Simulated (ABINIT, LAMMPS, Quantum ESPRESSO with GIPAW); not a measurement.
# Ge3Si11O28: predicting 17O parameters site by site

The model is an amorphous germanium-doped silica of 42 atoms, Ge3Si11O28, relaxed by DFT.

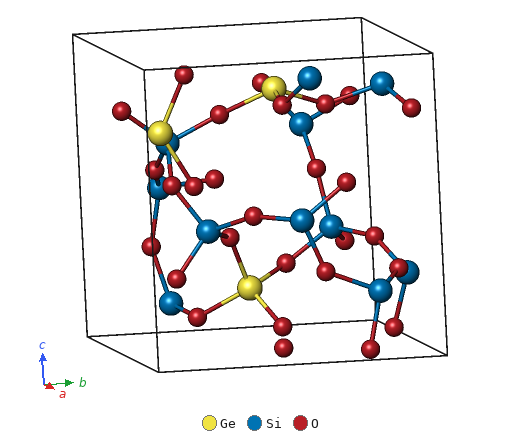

The relaxed model (germanium yellow, silicon blue, oxygen red). Bonds to atoms that aren't drawn are left out.

```
atom      surroundings  mean bond (Å)  bridge angle (°)
 O15  bridging Ge-O-Si          1.711               133
 O16  bridging Ge-O-Si          1.696               145
 O17  bridging Si-O-Si          1.631               161
 O18  bridging Si-O-Si          1.651               152
 O19  bridging Ge-O-Si          1.683               136
 O20  bridging Si-O-Si          1.644               129
 O21  bridging Ge-O-Si          1.704               124
 O22  bridging Si-O-Si          1.639               117
 O23  bridging Ge-O-Ge          1.768               130
 O24  bridging Si-O-Si          1.610               135
 O25  bridging Ge-O-Si          1.703               154
 O26  bridging Si-O-Si          1.652               141
 O27  bridging Si-O-Si          1.655               130
 O28  bridging Si-O-Si          1.615               126
 O29  bridging Ge-O-Si          1.719               134
 O30  bridging Ge-O-Si          1.707               153
 O31  bridging Si-O-Si          1.637               134
 O32  bridging Si-O-Si          1.662               152
 O33  bridging Si-O-Si          1.634               151
 O34  bridging Si-O-Si          1.615               159
 O35  bridging Si-O-Si          1.602               160
 O36  bridging Si-O-Si          1.659               121
 O37  bridging Si-O-Si          1.626               153
 O38  bridging Si-O-Si          1.638               125
 O39  bridging Ge-O-Si          1.686               132
 O40  bridging Si-O-Si          1.641               139
 O41  bridging Ge-O-Si          1.682               163
 O42  bridging Ge-O-Si          1.717               135
```

Estimate the calculated NMR parameters of the sites listed (PBE; shieldings by GIPAW, field gradients by a separate PAW run).

Reference lines, from the same functional and files: 17O: δ = (262.7 − σ) / 1.179, zero at liquid water, fitted to 6 measured sites in Al2O3, Li2SO4·H2O, MgO and SiO2, with a scatter of 5.2 ppm (standard error over the points kept). Those crystals were relaxed in atoms and cell by pw.x. The σ that goes into the line is σ_iso plus the shape term of a spherical sample, 7.6 ppm here.

σ_iso holds no macroscopic shape term. The field-gradient run gave no result, so no couplings are given.

```
atom  σ_iso (ppm)  δ_iso (ppm)
 O15        177.0         66.2
 O16        191.5         54.0
 O17        206.3         41.3
 O18        213.7         35.1
 O19        182.3         61.7
 O20        192.2         53.3
 O21        176.0         67.0
 O22        174.3         68.5
 O23        180.5         63.2
 O24        175.3         67.6
 O25        205.2         42.3
 O26        194.8         51.1
 O27        190.0         55.2
 O28        189.1         56.0
 O29        191.9         53.6
 O30        206.8         41.0
 O31        209.1         39.0
 O32        202.8         44.3
 O33        209.6         38.6
 O34        204.9         42.6
 O35        205.1         42.4
 O36        185.5         59.0
 O37        190.5         54.8
 O38        175.4         67.6
 O39        186.9         57.8
 O40        202.3         44.7
 O41        210.4         37.9
 O42        167.0         74.7
```

The shares of structural units belong to this one small cell, cooled at 20 K/ps, and are not those of a real glass. The response used a single k-point, (¼, ¼, ¼). In tests on three oxide cells of about 25 atoms that left errors of 1 to 3.5 ppm on Si and Al, under 1 ppm on B, Li and H and 5 to 12 ppm on O (r.m.s., against a shifted 2×2×2 mesh); other nuclei were not tested. Spans missed by up to 10 ppm on Si and Al and by tens of ppm on O, so none are given for anions. The reference line of 17O has a scatter of 5.2 ppm. gipaw.x counted a few levels as not converged, no more than the empty bands of the run.

Wall times in the study that this comes from, which may hold more runs than are used here (PBE, Si11Ge3O28, 42 atoms, k-mesh 1×1×1, cutoff 50 Ry), all on 8 MPI ranks of Arm Neoverse N1, shared host:

| program | run | wall time |
| --- | --- | --- |
| Quantum ESPRESSO's pw.x | SCF | 2.7 min |
| Quantum ESPRESSO's gipaw.x | NMR shieldings | 26 min |

Each time is that of one step. Some steps read the files of earlier runs, which need not all be listed here.

[Logs are printed without paths, hosts, clocks, repeated set-up lines and the standing remarks that a program may print on its own settings, such as how far it seeks lower states.]

[Hosts, paths, dates, database ids (printed as entryN), source tags and the programs' standing remarks are cut or masked in the printed files.]

[Where a shifted k mesh is named, it is that of the shielding runs; field gradients and relaxations by the unnamed code can have run on the unshifted mesh.]

[This study's Quantum ESPRESSO runs used a patched development version (8.0dev).]
